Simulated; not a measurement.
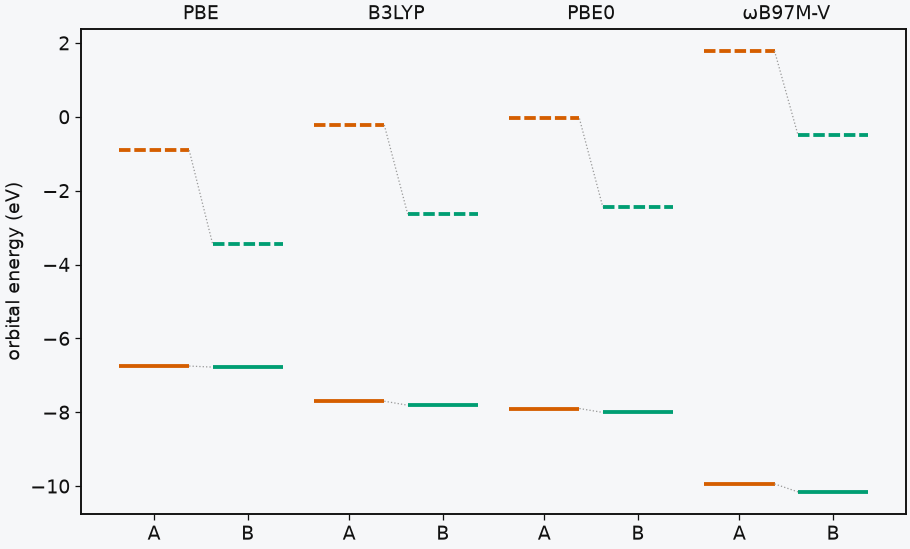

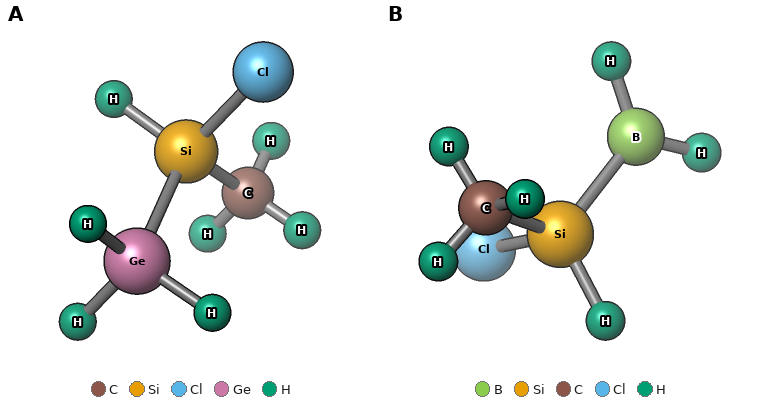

One change: A, CH₇ClGeSi (SMILES C[Si@H](Cl)[GeH3]), becomes B, CH₆BClSi (SMILES B[Si@@H](C)Cl). GeH₃ on Si is replaced by BH₂. HOMO (solid) and LUMO (dashed) computed in def2-TZVPP at PBE0-D4/def2-TZVP geometries, both minima by their frequencies, gas phase. Empty levels above zero depend strongly on the basis.

### What does the change do to HOMO and LUMO?

PBE: the HOMO falls by 0.03 eV, the LUMO falls by 2.53 eV, and the separation goes from 5.85 to 3.34 eV. B3LYP: the HOMO falls by 0.11 eV, the LUMO falls by 2.41 eV, and the separation goes from 7.48 to 5.17 eV. PBE0: the HOMO falls by 0.11 eV, the LUMO falls by 2.40 eV, and the separation goes from 7.85 to 5.56 eV. ωB97M-V: the HOMO falls by 0.22 eV, the LUMO falls by 2.27 eV, and the separation goes from 11.73 to 9.67 eV.

### Do the functionals agree on the effect?

They agree on the direction for both levels; the HOMO shift lies between −0.22 and −0.03 eV and the LUMO shift between −2.53 and −2.27 eV, while the separations themselves differ by up to 6.3 eV between functionals.
